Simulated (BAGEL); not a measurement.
**SiH3SeF (SMILES F[SiH2][SeH]) at HF/3-21G (density fitting with qzvpp-jkfit)**

What is the vertical ionisation energy of SiH3SeF at HF/3-21G (density fitting with qzvpp-jkfit)? 

The results are computed with BAGEL 1.2.2.

17 further runs of the same task are left out: 1 that didn't finish, 16 set aside as unsound or not needed.

**1. The structure to begin with**

SiH3SeF: 6 atoms, total charge 0, spin state singlet. SMILES: `F[SiH2][SeH]`. The shape is that of a PBE0-D4/def2-TZVP optimisation. This is one conformer, not always the lowest.

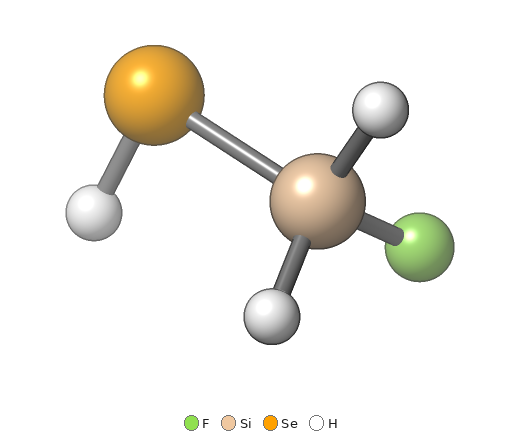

Viewed from a chosen angle; fluorine green, silicon light orange, selenium orange, hydrogen white.

**2. A single-point energy at HF/3-21G (density fitting with qzvpp-jkfit)**

job.json reads:

```json
{ "bagel" : [

{
  "title" : "molecule",
  "basis" : "3-21g",
  "df_basis" : "qzvpp-jkfit",
  "angstrom" : "true",
  "geometry" : [
    { "atom" : "F", "xyz" : [      -1.787400,       0.175300,      -0.076900 ] },
    { "atom" : "Si", "xyz" : [      -0.253500,       0.043600,      -0.504100 ] },
    { "atom" : "Se", "xyz" : [       1.151300,       0.690300,       1.141300 ] },
    { "atom" : "H", "xyz" : [      -0.029000,      -1.374700,      -0.856500 ] },
    { "atom" : "H", "xyz" : [      -0.010800,       0.965800,      -1.634200 ] },
    { "atom" : "H", "xyz" : [       0.971300,      -0.564300,       1.884000 ] }
  ]
},

{ "title" : "hf" },

{ "title" : "print", "file" : "orbitals.molden", "orbitals" : "true" }

]}
```

Started as:

```console
$ BAGEL_NUM_THREADS=1 BAGEL job.json > job.out
```

The program printed:

```text
* using 1 threads per process

  ===============================================================
  ===============================================================

  *** Geometry ***

  { "atom" : "F", "xyz" : [     -3.377696,      0.331269,     -0.145320 ] },
  { "atom" : "Si", "xyz" : [     -0.479046,      0.082392,     -0.952611 ] },
  { "atom" : "Se", "xyz" : [      2.175642,      1.304478,      2.156744 ] },
  { "atom" : "H", "xyz" : [     -0.054802,     -2.597807,     -1.618550 ] },
  { "atom" : "H", "xyz" : [     -0.020409,      1.825097,     -3.088190 ] },
  { "atom" : "H", "xyz" : [      1.835491,     -1.066372,      3.560244 ] },

  Number of auxiliary basis functions:      525

  Since a DF basis is specified, we compute 2- and 3-index integrals:
    o Being stored without compression. Storage requirement is 0.011 GB

  Number of basis functions:       50
  Number of electrons      :       60

    * METHOD: MOLECULE                             0.23

  *** RHF ***

  === Nuclear Repulsion ===
   245.9733572645

      * DIIS with orbital gradients will be used.

  === RHF iteration (3-21g) ===
      0      -2776.47009134          0.01947927           0.07
      1      -2776.54232547          0.01157607           0.06
      2      -2776.56643798          0.00086663           0.06
      3      -2776.56686872          0.00017906           0.06
      4      -2776.56689411          0.00005744           0.06
      5      -2776.56689700          0.00001322           0.06
      6      -2776.56689715          0.00000225           0.06
      7      -2776.56689716          0.00000054           0.07
      8      -2776.56689716          0.00000020           0.07
      9      -2776.56689716          0.00000008           0.06
     10      -2776.56689716          0.00000002           0.06
     11      -2776.56689716          0.00000001           0.07
    * SCF iteration converged.

    * Permanent dipole moment:
           (   -0.328330,     0.502229,     0.374441) a.u.

    * METHOD: HF                                   0.94

    * METHOD: PRINT                                0.01

  ===============================================================
```

Run time: 1.4 s. Hardware: 1 thread of Arm Neoverse V2, shared host.

**3. The doublet cation at the same level**

calc.json reads:

```json
{ "bagel" : [

{
  "title" : "molecule",
  "basis" : "3-21g",
  "df_basis" : "qzvpp-jkfit",
  "angstrom" : true,
  "geometry" : [
    { "atom" : "F", "xyz" : [   -1.787400,    0.175300,   -0.076900 ] },
    { "atom" : "Si", "xyz" : [   -0.253500,    0.043600,   -0.504100 ] },
    { "atom" : "Se", "xyz" : [    1.151300,    0.690300,    1.141300 ] },
    { "atom" : "H", "xyz" : [   -0.029000,   -1.374700,   -0.856500 ] },
    { "atom" : "H", "xyz" : [   -0.010800,    0.965800,   -1.634200 ] },
    { "atom" : "H", "xyz" : [    0.971300,   -0.564300,    1.884000 ] }
  ]
},
{ "title" : "uhf", "charge" : 1, "nopen" : 1 },
{ "title" : "print", "file" : "orbitals.molden", "orbitals" : true }

]}
```

Started as:

```console
$ BAGEL_NUM_THREADS=1 BAGEL calc.json > calc.out
```

The program printed:

```text
* using 1 threads per process

  ===============================================================
  ===============================================================

  *** Geometry ***

  { "atom" : "F", "xyz" : [     -3.377696,      0.331269,     -0.145320 ] },
  { "atom" : "Si", "xyz" : [     -0.479046,      0.082392,     -0.952611 ] },
  { "atom" : "Se", "xyz" : [      2.175642,      1.304478,      2.156744 ] },
  { "atom" : "H", "xyz" : [     -0.054802,     -2.597807,     -1.618550 ] },
  { "atom" : "H", "xyz" : [     -0.020409,      1.825097,     -3.088190 ] },
  { "atom" : "H", "xyz" : [      1.835491,     -1.066372,      3.560244 ] },

  Number of auxiliary basis functions:      525

  Since a DF basis is specified, we compute 2- and 3-index integrals:
    o Being stored without compression. Storage requirement is 0.011 GB

  Number of basis functions:       50
  Number of electrons      :       60

    * METHOD: MOLECULE                             0.22

  *** Open-shell HF ***

  === Nuclear Repulsion ===
   245.9733572645

      * DIIS with orbital gradients will be used.

  === UHF iteration (3-21g) ===
      0      -2776.09455756          0.04154596           0.13
      1      -2776.19940239          0.02585578           0.12
      2      -2776.22050808          0.01575790           0.12
      3      -2776.23143548          0.00074302           0.13
      4      -2776.23165319          0.00025374           0.12
      5      -2776.23171474          0.00016463           0.12
      6      -2776.23175604          0.00011012           0.12
      7      -2776.23177692          0.00005532           0.12
      8      -2776.23178043          0.00001283           0.12
      9      -2776.23178091          0.00000615           0.12
     10      -2776.23178129          0.00000252           0.12
     11      -2776.23178160          0.00000103           0.12
     12      -2776.23178172          0.00000044           0.12
     13      -2776.23178175          0.00000021           0.12
     14      -2776.23178176          0.00000015           0.12
     15      -2776.23178176          0.00000009           0.12
     16      -2776.23178176          0.00000006           0.12
     17      -2776.23178176          0.00000003           0.12
     18      -2776.23178176          0.00000001           0.12
     19      -2776.23178176          0.00000001           0.12
    * SCF iteration converged.

    * S^2 (UHF) is 0.7561

    * Permanent dipole moment:
           (   -1.159658,     0.500557,    -0.149387) a.u.

    * METHOD: UHF                                  2.64

    * METHOD: PRINT                                0.01

  ===============================================================
```

Wall time 3.3 s (1 thread of Arm Neoverse V2, shared host).

**4. Results**

Level: HF/3-21G (density fitting with qzvpp-jkfit).

| quantity | value |
| --- | --- |
| singlet SiH3SeF: total energy | -2776.56690 Eh |
| singlet SiH3SeF: dipole moment | 1.80 D |
| singlet SiH3SeF: HOMO energy | -10.14 eV |
| singlet SiH3SeF: LUMO energy | 3.96 eV |
| singlet SiH3SeF: HOMO–LUMO gap | 14.10 eV |
| doublet cation: total energy | -2776.23178 Eh |
| doublet cation: ⟨S²⟩ | 0.756 |
| vertical ionisation energy (to the doublet cation) | 9.119 eV |

What this shows: The vertical ionisation energy comes to 9.12 eV (880 kJ/mol). The negative HOMO energy of the first species, 10.14 eV, lies 1.02 eV above that difference.
